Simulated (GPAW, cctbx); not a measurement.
# Convergence of structure factors with the k-point mesh: CaHg₂

CaHg₂ in the hexagonal space group P6/mmm, a = 5.046 Å and c = 3.512 Å. Three structure factors of the conventional cell, by PBE in GPAW, with meshes from 2 × 2 × 2 to 5 × 5 × 7 at a cutoff of 450 eV. The geometry is the one relaxed with PBE.

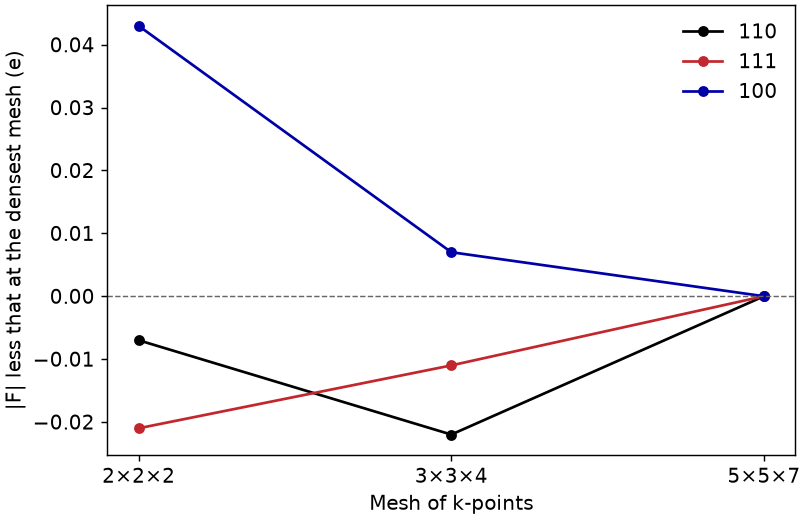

At 2 × 2 × 2 the worst of the three is off by 0.043 e from the last run. At 3 × 3 × 4, the last step before it, the difference is 0.022 e at most. Bonding changes these structure factors by 0.26, 0.22 and 0.15 e.

Values given without a source come from calculations.

Run times and hardware (CaHg2), all on 1 thread of Intel Xeon at 2.80GHz (Skylake/Cascade Lake), shared host:

| program | run | level | atoms | k-mesh | cutoff | runs | wall time |
| --- | --- | --- | --- | --- | --- | --- | --- |
| GPAW | SCF and density | PBE | 3 | 7×5×5 | 450 eV | 1 | 25 s |
| cctbx | structure factors | – | – | – | – | 3 | 0.32 to 0.76 s each |
| GPAW | SCF and density | PBE | 3 | 2×2×2 | 450 eV | 1 | 15 s |
| GPAW | SCF and density | PBE | 3 | 4×3×3 | 450 eV | 1 | 25 s |

Each time is that of one step. Some steps read the files of earlier runs, which need not all be listed here.
